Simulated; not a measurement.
**Be₄ZnCd₃S₈: density-of-states calculation**

System: Be₄ZnCd₃S₈ (16 atoms in the cell).
Method: DFT PBEsol, scalar-relativistic, plane waves, PAW, no spin polarisation.

The structure was built on a prototype by a generator; it need not be a known phase. It belongs to a series of runs on one base structure; here: elements placed on the wurtzite lattice with like neighbours, relaxed.

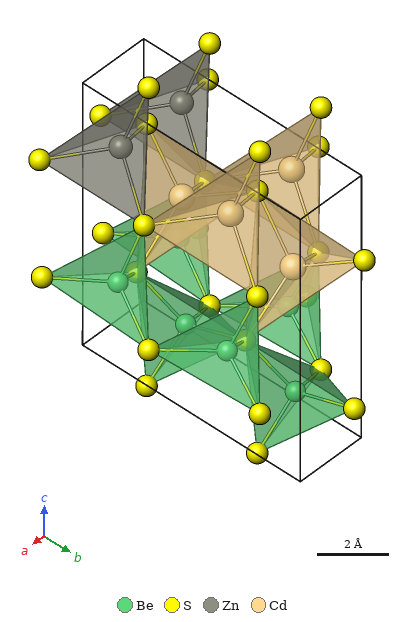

*The structure as given in the input (polyhedral view of the cell of the calculation, seen slightly off an axis; polyhedra are completed across the faces of the cell). An atom can appear more than once, as a periodic image.*

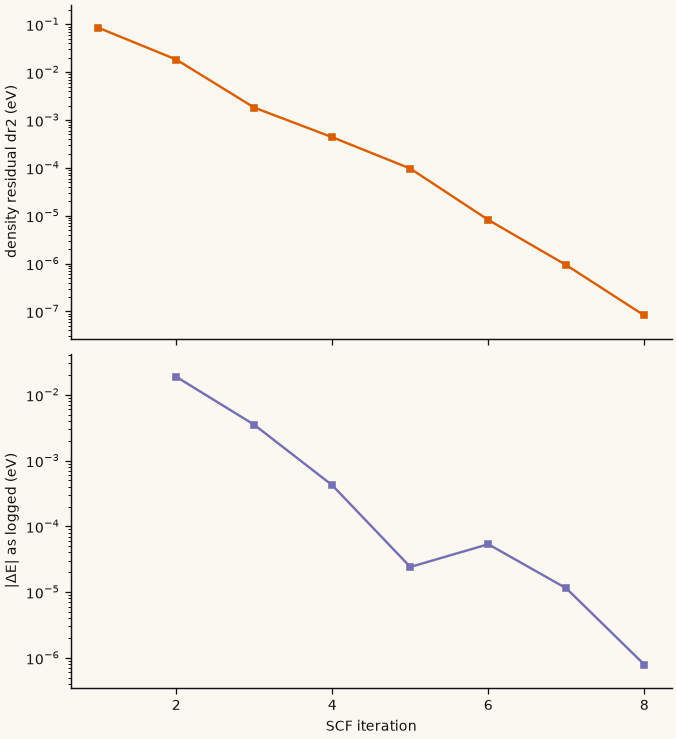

*Convergence of the self-consistent field: density residual dr2 and size of the energy change against the SCF iteration.*

The residual falls at every step.

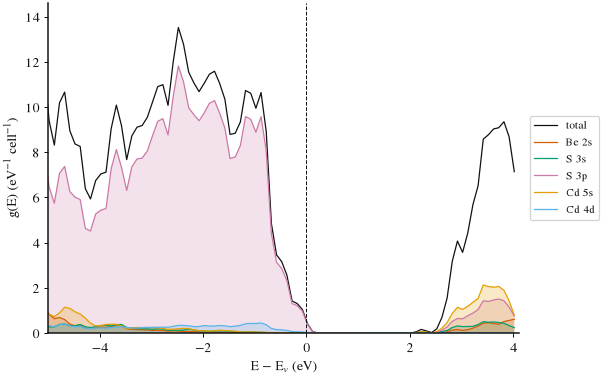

*Density of states (projected on Löwdin-orthogonalised atomic shells), with energies from the valence-band top.*

There is a gap of 2.25 eV on the k-point mesh.

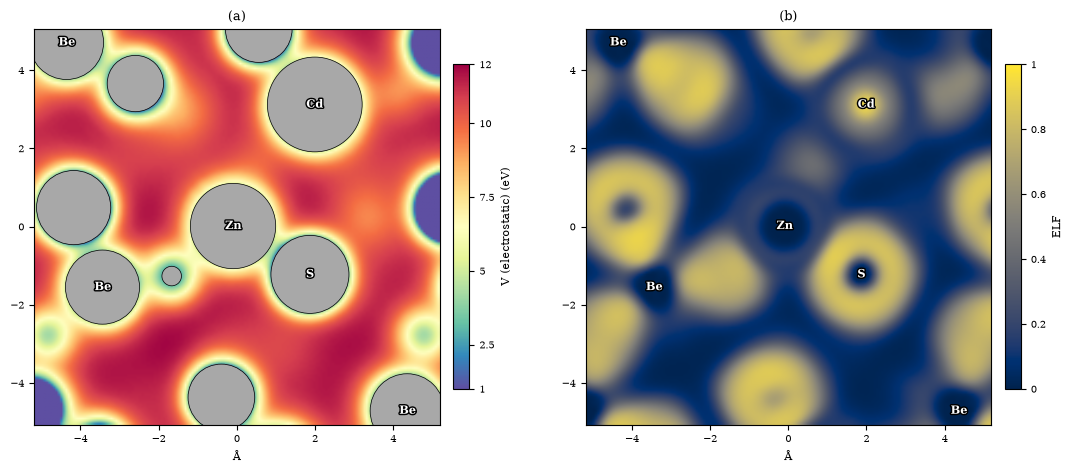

*(a) electrostatic potential (local pseudopotential plus Hartree) felt by an electron; (b) electron localisation function on the (111) plane of the conventional cell. Grey discs, where drawn, cover atomic cores.*

Zn–S (2.32 Å): the ELF is about 0.55 at the midpoint. The strong features right at Cd lie inside the PAW spheres (semicore, d or f shells) and say nothing about bonding. Outside the cores the potential energy rises away from the atoms and is highest about 2.0 Å from the nearest atoms; outside the discs it spans about 10 eV, and its zero is arbitrary. In a PAW calculation such maps are meaningful between the atoms, not at the nuclei.

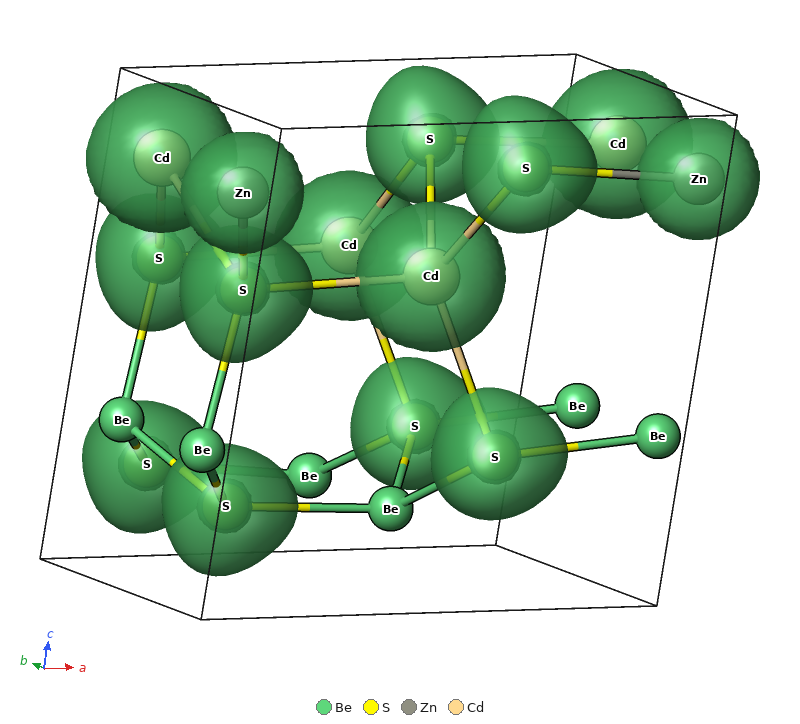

*Isosurface of the valence pseudo-density at 0.8 e/Å³ (green), seen slightly off an axis. Sticks mark near contacts. The outline is the cell set on symmetry axes.*

At this value the density breaks into separate islands; it holds about 60 % of the electrons treated as valence (semicore included). It is pinched off along the Be–S (2.05 Å), Zn–S (2.30 Å), Cd–S (2.47 Å) and Be–S (2.10 Å) contacts. On the grid the lowest density along these lines, outside the cores, is 0.49 e/Å³ (Be–S, 2.05 Å), 0.52 e/Å³ (Zn–S, 2.30 Å), 0.47 e/Å³ (Cd–S, 2.47 Å) and 0.43 e/Å³ (Be–S, 2.10 Å).

These pictures come from the run below.

The input:
```yaml
crystal:
  lattice:
    - [-0.003871, 0.002002, -6.000189]
    - [3.66562, 6.344221, 0.000278]
    - [3.91115, -6.487424, 0.004514]
  atoms:
    - { symbol: Be, position: [0.0027845638, 0.1634388924, 0.3254922068] }
    - { symbol: Be, position: [0.0028257835, 0.6644424752, 0.3253249602] }
    - { symbol: Be, position: [0.5043040513, 0.3350067709, 0.1706532075] }
    - { symbol: Be, position: [0.5022215666, 0.8376269345, 0.1758650696] }
    - { symbol: S, position: [0.6450877327, 0.1481387636, 0.295858238] }
    - { symbol: S, position: [0.6234486538, 0.1883597856, 0.8790144121] }
    - { symbol: S, position: [0.6451882371, 0.6472596011, 0.2958483743] }
    - { symbol: S, position: [0.5901301698, 0.6872642468, 0.87698692] }
    - { symbol: S, position: [0.0894528985, 0.3071664157, 0.6317034394] }
    - { symbol: S, position: [0.142299731, 0.3432115453, 0.1846422357] }
    - { symbol: S, position: [0.0895975311, 0.8275171137, 0.6315034413] }
    - { symbol: S, position: [0.1458491871, 0.8548649654, 0.2075194242] }
    - { symbol: Zn, position: [0.004347045, 0.1758772937, 0.8481164517] }
    - { symbol: Cd, position: [0.0034657611, 0.680097619, 0.8566915356] }
    - { symbol: Cd, position: [0.5029471826, 0.3166750585, 0.6459434612] }
    - { symbol: Cd, position: [0.5028933311, 0.8266249349, 0.6460523256] }
basis:
  ecutwfc: 420
kpoints:
  mp_grid: { grid: [4, 4, 4] }
hamiltonian:
  xc: pbesol
scf:
  occupations: { method: gaussian, width: 0.02 }
  n_extra_bands: 8
output:
  forces: true
  stress: true
  eigenvalues: true
  populations: true
  dos:
    method: { smearing: { sigma: 0.1, scheme: gaussian } }
    projected: true
    de: 0.02
  write_density: true
  write_potential: true
  elf: true
  volumetric_format: npy
```

Run as:
```bash
dft run input.yaml --threads 4 --pin off --max-ram 9216MiB --backend cpu --events-out ev --progress --plain --runs-dir out
```

What the program printed:
```
scf.n_extra_bands = 8 over 64 filled bands (N_el = 128.0): the run solves 72 bands
Engine: dft, aarch64-unknown-linux-gnu
Pseudopotentials: kind: paw
Pseudopotential: Be, paw, valence charge 2, recommended cutoff 420 eV (normal), Be.paw
Pseudopotential: S, paw, valence charge 6, recommended cutoff 420 eV (normal), S.paw
Pseudopotential: Zn, paw, valence charge 12, recommended cutoff 420 eV (normal), Zn.paw
Pseudopotential: Cd, paw, valence charge 20, recommended cutoff 420 eV (normal), Cd.paw
Functional definition: PBEsol
  exchange = pbesol_x
  correlation = pbesol_c
Crystal: 16 atoms, lattice volume = 291.571 Å³
Basis set: ecut = 420 eV, 5707 PW (Γ), exchange–correlation on 90×100×108 points (8 copies of the dense FFT grid, shifted against one another)
Bands: 72, of which v1, the nominal top of the filled ones, is band 64 counted from 1 (63 counted from 0)
Symmetry: 1 space group operations
Space group: P1 (ITA 1), of the structure as read, at distance tolerance 6.6e-5 Å
k-points: 36 of 64 (time reversal used)
Non-local potential: Be, projectors of the file, l = 0: 2, l = 1: 2, l = 2: 1
Non-local potential: S, projectors of the file, l = 0: 2, l = 1: 2, l = 2: 2
Non-local potential: Zn, projectors of the file, l = 0: 2, l = 1: 2, l = 2: 3, l = 3: 1
Non-local potential: Cd, projectors of the file, l = 0: 3, l = 1: 2, l = 2: 2, l = 3: 1
PAW form: soft (Blöchl's): semilocal exchange-correlation on the pseudo side does not see the compensation charge
PAW frozen core: Be, regenerated for the run's functional, and the local potential with it (the file was generated under x = pbe(κ = 0.804, μ = 0.2195149727645171), c = pbe(β = 0.06672455060314922))
PAW frozen core: S, regenerated for the run's functional, and the local potential with it (the file was generated under x = pbe(κ = 0.804, μ = 0.2195149727645171), c = pbe(β = 0.06672455060314922))
PAW frozen core: Zn, regenerated for the run's functional, and the local potential with it (the file was generated under x = pbe(κ = 0.804, μ = 0.2195149727645171), c = pbe(β = 0.06672455060314922))
PAW frozen core: Cd, regenerated for the run's functional, and the local potential with it (the file was generated under x = pbe(κ = 0.804, μ = 0.2195149727645171), c = pbe(β = 0.06672455060314922))
PAW one-centre angular grid: Be, 110 points (default); XC on 64 Gauss nodes
PAW one-centre angular grid: S, 110 points (default); XC on 64 Gauss nodes
PAW one-centre angular grid: Zn, 590 points (default); XC on 64 Gauss nodes
PAW one-centre angular grid: Cd, 590 points (default); XC on 64 Gauss nodes
Initial density: superposition of atomic densities (neutral atoms: chi_scale 0, normalization atom), corrected by the library's trained network
Initial wavefunctions: pseudopotential atomic-orbital guess
Functional: x = pbesol(κ = 0.804, μ = 0.12345679012345678), c = pbesol(β = 0.046)
SCF iter   1: F=—  HF=-35286.571825 eV  |F-HF|=—  |Δ(HF+E_count)|=         —  Δρ=4.76e-3  dr2=8.53e-2  ethr=1.77e-3  ⟨swp⟩=8.0  Hψ=11473  notcnv=0
preconditioner: auto → Resta (q_TF=auto, 2.378 Å⁻¹)  ε∞=5.9  [insulator: Δε(μ)=2.198 eV  Ē_g=10.025 eV  σ=0.020 eV  W_gap=1.00  n_scr=70 (ndim 8)  ℏωp=22.2 eV  f_vac=0.019  D(μ)=0.00/eV (n_scr^D=0)  ε∞_Penn≈5.9]
SCF iter   2: F=—  HF=-35286.553028 eV  |F-HF|=—  |Δ(HF+E_count)|=   1.88e-2  Δρ=1.98e-3  dr2=1.84e-2  ethr=6.67e-5  ⟨swp⟩=2.9  Hψ=5109  notcnv=0  defer=112
SCF iter   3: F=—  HF=-35286.549528 eV  |F-HF|=—  |Δ(HF+E_count)|=   3.50e-3  Δρ=8.61e-4  dr2=1.82e-3  ethr=1.44e-5  ⟨swp⟩=2.0  Hψ=4469  notcnv=0  defer=112
SCF iter   4: F=—  HF=-35286.549106 eV  |F-HF|=—  |Δ(HF+E_count)|=   4.21e-4  Δρ=3.83e-4  dr2=4.38e-4  ethr=1.43e-6  ⟨swp⟩=2.0  Hψ=3555  notcnv=0  defer=112
SCF iter   5: F=—  HF=-35286.549131 eV  |F-HF|=—  |Δ(HF+E_count)|=   2.41e-5  Δρ=1.53e-4  dr2=9.70e-5  ethr=3.42e-7  ⟨swp⟩=2.5  Hψ=4661  notcnv=0  defer=112
SCF iter   6: F=—  HF=-35286.549077 eV  |F-HF|=—  |Δ(HF+E_count)|=   5.34e-5  Δρ=4.90e-5  dr2=8.19e-6  ethr=7.58e-8  ⟨swp⟩=2.0  Hψ=3500  notcnv=0  defer=112
SCF iter   7: F=—  HF=-35286.549089 eV  |F-HF|=—  |Δ(HF+E_count)|=   1.14e-5  Δρ=1.41e-5  dr2=9.29e-7  ethr=6.40e-9  ⟨swp⟩=2.0  Hψ=4352  notcnv=0  defer=112
SCF iter   8: F=-35286.549089 eV  HF=-35286.549089 eV  |F-HF|=7.31e-8  |Δ(HF+E_count)|=   7.89e-7  Δρ=4.58e-6  dr2=8.23e-8  ethr=7.81e-11  ⟨swp⟩=11.4  Hψ=19732  notcnv=0
SCF 1 converged in 8 iterations: F = -35286.549089 eV  dr2 = 8.23e-8
  greatest PAW one-centre occupation: 1.000 electrons in one spin orbital (limit 2), on the Cd atom at site 15 (counted from 0), in its partial waves of l = 0
SCF converged after 8 iterations
Free energy (F): -35286.549089 eV
Harris-Foulkes:  -35286.549089 eV  (|F-HF|=7.31e-8)
Internal energy: -35286.549089 eV  (E = F + TS)
E sigma→0 (E₀):  -35286.549089 eV
Fermi energy:    8.092450 eV
--- Per-component energies (eV) ---
  E_band       = -1482.805286
  E_kinetic    = 2582.352624
  E_local      = -16308.634831  (includes V_loc(G=0)·N_el)
  E_nonlocal   = 970.629400
  E_hartree    = 7415.668361
  E_xc         = -1510.259735
  E_vxc        = -1499.204015  (∫ρ·V_xc dr)
  E_paw        = -18734.528141  (= ΣΔE_a)
  E_vpaw       = -2059.299699  (= ΣTr[D̂ρ^β])
  E_aug_tail   = -0.000305  (compensation charges beyond the density's cutoff)
  E_ewald      = -9704.133415
  E_core_change = 2.356954  (= ΣΔE_core)
  E_smearing   = -0.000000  (= −TS)
  E_closure    = 0.000000  (closes the sum)
  Σ components = -35286.549089   (vs F -35286.549089, Δ=0.00e0)
--- Forces (eV/Å), atoms counted from 1 ---
  atom   1  Be    -0.00543563    -0.01681259     0.01487772
  atom   2  Be     0.00347317    -0.01269912     0.01325889
  atom   3  Be     0.00553570     0.00683033     0.01846801
  atom   4  Be     0.00037110     0.00699238     0.00700399
  atom   5  S      0.00102539     0.00285136    -0.01184660
  atom   6  S     -0.00801873     0.01155942    -0.01367741
  atom   7  S      0.00473822     0.00406143    -0.00688254
  atom   8  S     -0.00470379     0.00863887     0.00102827
  atom   9  S      0.00534406    -0.00209063    -0.00031374
  atom  10  S     -0.00048778     0.00486210    -0.01969020
  atom  11  S      0.01141609    -0.00069591     0.00229710
  atom  12  S     -0.00388737    -0.00360288    -0.00214505
  atom  13  Zn    -0.03307545    -0.00433679     0.01015000
  atom  14  Cd    -0.00671494    -0.00272159    -0.00188926
  atom  15  Cd     0.01431875    -0.00826767    -0.00366432
  atom  16  Cd     0.01609939     0.00543264    -0.00685722
  max |Σ_I F_I| component: 1.18e-4 eV/Å
--- Stress (GPa, compression-positive) ---
       -0.025735      -0.019656       0.002013
       -0.019654      -0.013472      -0.001108
        0.002012      -0.001108       0.024509
  P = ⅓ Tr σ = -0.0049 GPa (-0.049 kbar)
--- Band table (eV; the first three rows and the last of 36) ---
  k-point 0: bands = ["-94.6193", "-94.6181", "-94.5975", "-55.7445", "-55.7419", "-55.7222", "-55.7212", "-55.7171", "-55.7032", "-55.7021", "-55.6999", "-55.6870", "-6.6352", "-5.6187", "-5.5954", "-5.5657", "-5.4405", "-5.2046", "-5.1581", "-5.1488", "-1.0483", "-0.9868", "-0.9393", "-0.9251", "-0.9058", "-0.9011", "-0.7974", "-0.7576", "-0.7540", "-0.7285", "-0.6978", "-0.6412", "-0.5881", "-0.4942", "-0.4639", "0.5667", "0.5835", "0.5989", "0.6689", "0.6748", "1.3035", "1.6482", "1.8188", "1.8280", "2.2552", "2.6329", "2.7526", "2.9861", "3.0776", "3.3677", "3.9726", "4.2233", "4.2386", "4.4876", "4.8827", "4.9571", "5.3232", "5.4405", "5.7440", "5.7648", "6.2037", "6.3211", "6.3723", "6.9686", "9.2163", "9.6114", "9.7590", "9.7735", "10.5297", "11.0123", "11.0215", "11.4238"]
  k-point 1: bands = ["-94.6193", "-94.6181", "-94.5975", "-55.7445", "-55.7419", "-55.7222", "-55.7212", "-55.7171", "-55.7032", "-55.7021", "-55.6999", "-55.6870", "-6.5375", "-5.8015", "-5.5746", "-5.5613", "-5.4186", "-5.2019", "-5.1751", "-5.1511", "-1.0708", "-0.9905", "-0.9782", "-0.9381", "-0.9158", "-0.9137", "-0.8535", "-0.7750", "-0.7270", "-0.7204", "-0.6879", "-0.6191", "-0.5892", "-0.4968", "-0.3926", "0.5543", "0.5842", "0.6428", "0.6734", "0.6775", "1.3601", "1.8022", "2.0183", "2.0404", "2.6370", "2.7670", "2.7848", "3.0108", "3.1667", "3.2139", "3.8614", "3.8714", "4.0948", "4.5793", "4.9422", "4.9793", "5.1026", "5.2167", "5.2409", "5.3944", "5.6104", "5.9917", "6.2089", "6.9074", "9.8648", "10.3338", "10.4977", "10.5786", "10.6314", "11.2876", "11.4531", "11.4569"]
  k-point 2: bands = ["-94.6193", "-94.6181", "-94.5975", "-55.7445", "-55.7419", "-55.7222", "-55.7212", "-55.7171", "-55.7032", "-55.7021", "-55.6999", "-55.6870", "-6.3737", "-6.0254", "-5.5833", "-5.5694", "-5.3110", "-5.2597", "-5.1991", "-5.1541", "-1.1044", "-0.9991", "-0.9927", "-0.9545", "-0.9205", "-0.9154", "-0.8801", "-0.7868", "-0.7304", "-0.7150", "-0.6617", "-0.6167", "-0.5868", "-0.4988", "-0.3543", "0.5654", "0.5691", "0.6563", "0.6750", "0.6858", "1.4770", "2.0643", "2.4304", "2.4352", "2.5455", "2.5635", "2.9616", "3.2447", "3.2606", "3.3386", "3.7149", "3.7963", "4.0730", "4.2062", "4.3422", "4.6229", "4.6915", "5.0008", "5.0553", "5.4578", "5.6136", "5.7817", "5.9447", "6.8246", "10.4839", "10.5712", "10.9129", "11.0611", "11.1964", "11.5779", "11.7044", "11.7850"]
  k-point 35: bands = ["-94.6193", "-94.6181", "-94.5975", "-55.7439", "-55.7425", "-55.7222", "-55.7212", "-55.7171", "-55.7032", "-55.7021", "-55.6999", "-55.6870", "-5.9260", "-5.8458", "-5.8224", "-5.6938", "-5.3764", "-5.2808", "-5.2590", "-5.2571", "-1.0712", "-1.0592", "-1.0283", "-0.9597", "-0.9505", "-0.9305", "-0.8813", "-0.8544", "-0.7711", "-0.7402", "-0.7107", "-0.6859", "-0.6540", "-0.6265", "-0.6019", "0.4651", "0.4977", "0.5898", "0.6342", "0.6557", "1.8272", "1.9795", "1.9992", "2.0457", "2.9101", "2.9623", "3.0031", "3.0488", "3.7734", "3.8881", "3.9093", "3.9772", "4.4003", "4.4642", "4.4892", "4.5167", "5.0612", "5.2618", "5.3873", "5.4435", "5.7217", "5.9542", "5.9789", "6.0021", "10.4695", "10.6253", "10.7098", "10.8130", "11.4380", "11.4719", "11.5485", "11.5953"]
--- Löwdin populations: 16 sites ---
  site symbol       q [e]
     0     Be      0.6062
     1     Be      0.6062
     2     Be      0.6040
     3     Be      0.6026
     4      S      7.0456
     5      S      7.0906
     6      S      7.0456
     7      S      7.1017
     8      S      7.0907
     9      S      7.0446
    10      S      7.0908
    11      S      7.0509
    12     Zn     10.7275
    13     Cd     18.7317
    14     Cd     18.7338
    15     Cd     18.7339
  spilling = 0.016356 (of n_electrons = 128.000000)
```

File populations.tsv:
```
# site	symbol	l	j	q
# orbitals = lowdin
# n_electrons = 128.000000
# spilling = 0.016356
0	Be	0_2S	-	0.606199
1	Be	0_2S	-	0.606230
2	Be	0_2S	-	0.603956
3	Be	0_2S	-	0.602603
4	S	0_3S	-	1.820988
4	S	1_3P	-	5.224587
5	S	0_3S	-	1.840897
5	S	1_3P	-	5.249747
6	S	0_3S	-	1.821013
6	S	1_3P	-	5.224635
7	S	0_3S	-	1.844123
7	S	1_3P	-	5.257623
8	S	0_3S	-	1.843462
8	S	1_3P	-	5.247257
9	S	0_3S	-	1.824467
9	S	1_3P	-	5.220100
10	S	0_3S	-	1.843790
10	S	1_3P	-	5.246992
11	S	0_3S	-	1.819618
11	S	1_3P	-	5.231288
12	Zn	0_4S	-	0.753800
12	Zn	2_3D	-	9.973692
13	Cd	0_4S	-	1.995936
13	Cd	0_5S	-	0.766037
13	Cd	1_4P	-	5.999092
13	Cd	2_4D	-	9.970607
14	Cd	0_4S	-	1.995894
14	Cd	0_5S	-	0.768976
14	Cd	1_4P	-	5.999091
14	Cd	2_4D	-	9.969796
15	Cd	0_4S	-	1.995895
15	Cd	0_5S	-	0.769077
15	Cd	1_4P	-	5.999090
15	Cd	2_4D	-	9.969842
```

Key numbers:

| quantity | value |
| --- | --- |
| outcome | converged |
| space group (tolerance 0.01 Å) | P1 (1) |
| electrons treated | 128 |
| free energy | −35286.5491 eV |
| Fermi energy | 8.092 eV |
| gap on the k-point mesh | 2.25 eV |
| pressure | 0.00 GPa |
| largest force (length of the vector) | 0.035 eV/Å |
| hardware | 4 threads of Arm Neoverse V2, 24 GiB of memory available, shared host |
| wall time | 27 s (CPU time 1.7 min) |
| peak memory | 1 GiB |
